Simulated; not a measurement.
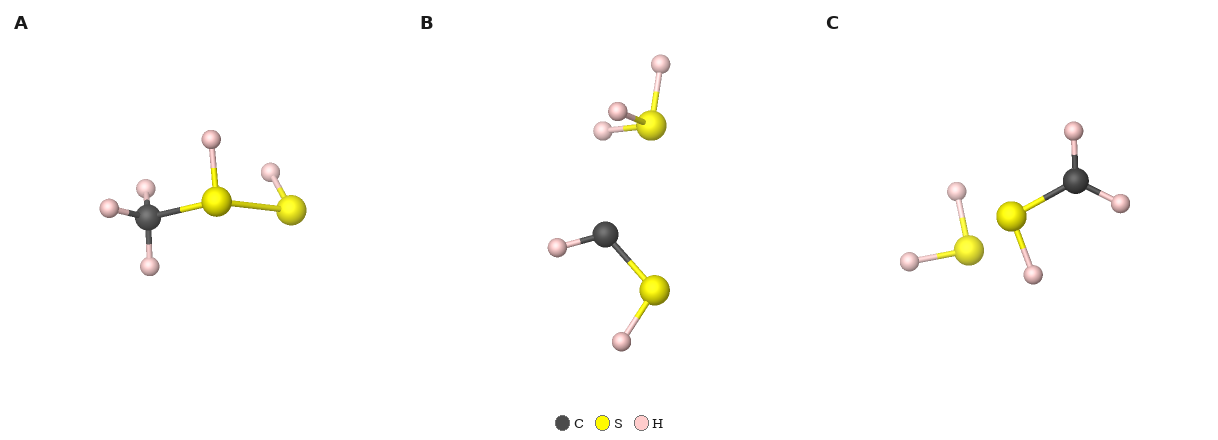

3 stationary structures of one formula. Charge +1, singlet. Geometries: PBE0-D4/def2-TZVP. Electronic energies: RHF-CCSD(T) (frozen core)/def2-TZVPP, without zero-point energy. No frequency run is at hand to confirm each as a minimum. Each is one conformer, not always the lowest.

Rank them by energy, lowest first.

Answer. A is lowest (C1); C lies 0.871 eV above it (C1), B lies 2.890 eV above it.

Timing: 3 timed runs behind this (CCSD(T)/def2-TZVPP; inputs of 8 atoms) took 41 to 45 s of wall time each, on 2 threads of Arm Neoverse V1. The hosts were shared with other jobs. The program was a development build.
